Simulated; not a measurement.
# C2H3AlClF: geometry optimisation from a Python script

What geometry does C2H3AlClF take? The task is a geometry optimisation, for C2H3AlClF. SMILES: C=[C](F)[AlH][Cl].

Program: an electronic-structure code, driven from Python. Level of theory: Hartree-Fock/cc-pVDZ. These are calculated values, not measurements.

## (1) The system

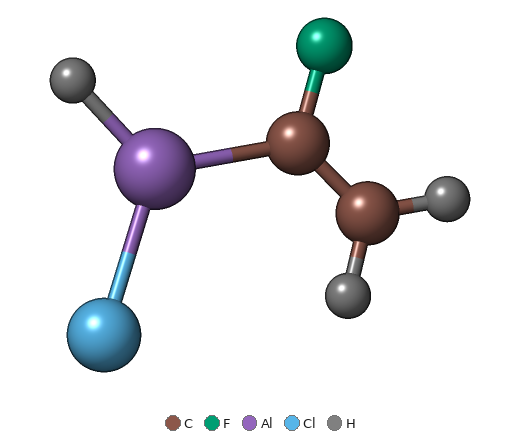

The structure that the script starts from, seen from a chosen angle (carbon brown, fluorine teal, aluminium purple, chlorine blue, hydrogen grey).

No structure file is read: the coordinates are typed or built in the script.

## (2) The code

Contents of opt_c2h3alclf.py:

```python
"""Relax the C2H3AlClF molecule."""

import dft as az
import numpy as np

geometry_ang = [
    ("C", [-0.2186, 0.4245, 1.3293]),
    ("C", [0.5726, -0.0624, 0.4297]),
    ("F", [1.8188, -0.3478, 0.7841]),
    ("Al", [0.0851, -0.4253, -1.4272]),
    ("Cl", [-2.0528, 0.012, -2.0844]),
    ("H", [0.0637, 0.6843, 2.3303]),
    ("H", [-1.2633, 0.7105, 1.0479]),
    ("H", [1.0867, -1.0529, -2.4657]),
]
molecule = az.Crystal.molecule()
for symbol, xyz in geometry_ang:
    molecule = molecule.atom(symbol, xyz)

calc = molecule.calculation()
calc = calc.basis(gaussian="cc-pVDZ").functional("hf")
symbols = [site.symbol for site in molecule.cartesian_sites]
start = np.array([site.position_ang for site in molecule.cartesian_sites], dtype=float)
def progress(event):
    if event["event"] == "relax_step":
        row = event["data"]
        print(f"step {row['step']:3d}  E = {row['lagrangian_ev']:.6f} eV  max force {row['allowed_force_max_ev_ang']:.4f} eV/A")


rep = calc.relax(force_tolerance=0.01).session().plan().execute(on_event=progress).report
end = np.array(rep["positions_ang"])

for key in ("converged", "free_energy_ev", "reference_energy_ev", "n_frozen", "n_occupied", "n_virtual"):
    print(f"{key:22s} {rep[key]}")

print("final positions (A) and the move of each atom")
for symbol, xyz, old in zip(symbols, end, start):
    print(f"{symbol:2s} {xyz[0]:10.5f} {xyz[1]:10.5f} {xyz[2]:10.5f}   {np.linalg.norm(xyz - old):7.4f}")
with open("c2h3alclf_opt.xyz", "w") as handle:
    handle.write(f"{len(symbols)}\nrelaxed C2H3AlClF\n")
    handle.writelines(f"{s:2s} {x:11.6f} {y:11.6f} {z:11.6f}\n" for s, (x, y, z) in zip(symbols, end))
```

## (3) Running it

Run with:

```
$ python opt_c2h3alclf.py
```

Standard output:

```text
step   1  E = -23902.033168 eV  max force 3.1306 eV/A
step   2  E = -23902.230525 eV  max force 1.0072 eV/A
step   3  E = -23902.267871 eV  max force 0.5132 eV/A
step   4  E = -23902.285897 eV  max force 0.2059 eV/A
step   5  E = -23902.288213 eV  max force 0.1018 eV/A
step   6  E = -23902.289205 eV  max force 0.0274 eV/A
step   7  E = -23902.289243 eV  max force 0.0451 eV/A
step   8  E = -23902.289317 eV  max force 0.0065 eV/A
converged              True
free_energy_ev         -23902.289316546932
reference_energy_ev    -23902.289316546932
n_frozen               0
n_occupied             [27, 27]
n_virtual              [66, 66]
final positions (A) and the move of each atom
C    -0.26145    0.46907    1.33341    0.0620
C     0.53597   -0.04624    0.41160    0.0439
F     1.81203   -0.33724    0.76474    0.0231
Al    0.07310   -0.44918   -1.45344    0.0375
Cl   -1.92550    0.00399   -2.03716    0.1360
H     0.08318    0.65725    2.34385    0.0360
H    -1.28468    0.71228    1.08325    0.0414
H     1.05955   -1.06702   -2.50226    0.0477
```

It took 19 s on 1 thread of Arm Neoverse V2, shared host; peak memory 0.26 GiB.

File c2h3alclf_opt.xyz afterwards:

```xyz
8
relaxed C2H3AlClF
C    -0.261446    0.469066    1.333409
C     0.535971   -0.046239    0.411599
F     1.812027   -0.337240    0.764745
Al    0.073095   -0.449180   -1.453438
Cl   -1.925496    0.003992   -2.037155
H     0.083184    0.657247    2.343846
H    -1.284684    0.712276    1.083255
H     1.059549   -1.067022   -2.502261
```

Lines on the test bed's own set-up are left out of the output.

## (4) Size and end state of the run

From the engine's report, whether the script printed it or not:

```csv
item,value
SCF cycles in all,73
orbitals,93
total energy (eV),-23902.28932
```

## (5) Path of the relaxation

Relaxation path:

```csv
step,energy from step 1 (eV),largest force component (eV/Å)
1,0.0000,3.1306
2,-0.1974,1.0072
3,-0.2347,0.5132
4,-0.2527,0.2059
5,-0.2550,0.1018
6,-0.2560,0.0274
7,-0.2561,0.0451
8,-0.2561,0.0065
```

Step 1 is the start.

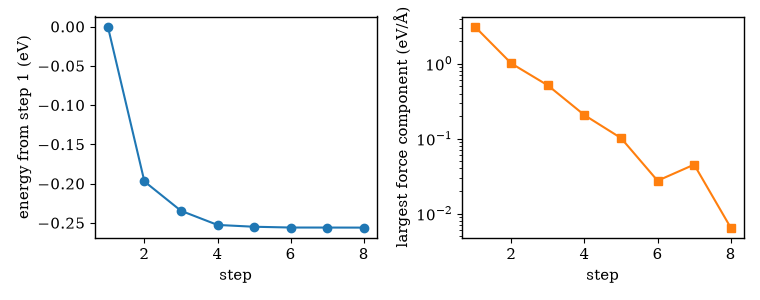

Energy and largest force along the relaxation.

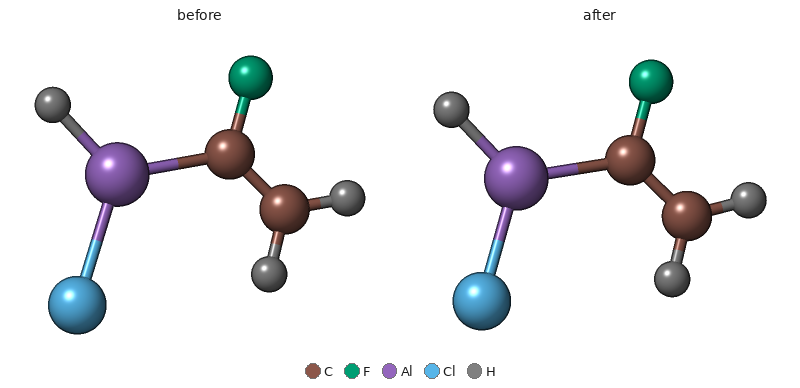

The structure before (left) and after (right) the relaxation, drawn at the same scale.

Before: Bond lengths: C1–C2 1.293 Å, C2–F3 1.327 Å, C2–Al4 1.954 Å, Al4–Cl5 2.279 Å, C1–H6 1.072 Å, C1–H7 1.119 Å, Al4–H8 1.573 Å. Angles: C1–C2–F3 118.0°, C1–C2–Al4 125.3°, F3–C2–Al4 116.6°, C2–C1–H6 125.4°, C2–C1–H7 119.5°, H6–C1–H7 114.8°, C2–Al4–Cl5 118.2°, C2–Al4–H8 122.9°, Cl5–Al4–H8 118.9°.

After: Bond lengths: C1–C2 1.323 Å, C2–F3 1.356 Å, C2–Al4 1.963 Å, Al4–Cl5 2.131 Å, C1–H6 1.084 Å, C1–H7 1.081 Å, Al4–H8 1.567 Å. Angles: C1–C2–F3 118.0°, C1–C2–Al4 126.8°, F3–C2–Al4 115.2°, C2–C1–H6 121.7°, C2–C1–H7 119.8°, H6–C1–H7 118.5°, C2–Al4–Cl5 116.0°, C2–Al4–H8 124.6°, Cl5–Al4–H8 119.4°.

## (6) Outcome

| quantity | value |
| --- | --- |
| total energy | -23902.2893 eV |
| dipole moment | 0.45 D |
| moves of the relaxation | 7 |
| energy gained | 0.256 eV |
| last largest force component | 0.0065 eV/Å |

What this shows: After 7 moves the largest shift is 0.136 Å, of atom 5 (Cl). The end point is the stationary point reached from this start; no frequency run checks that it is a minimum, and the basis set is modest.
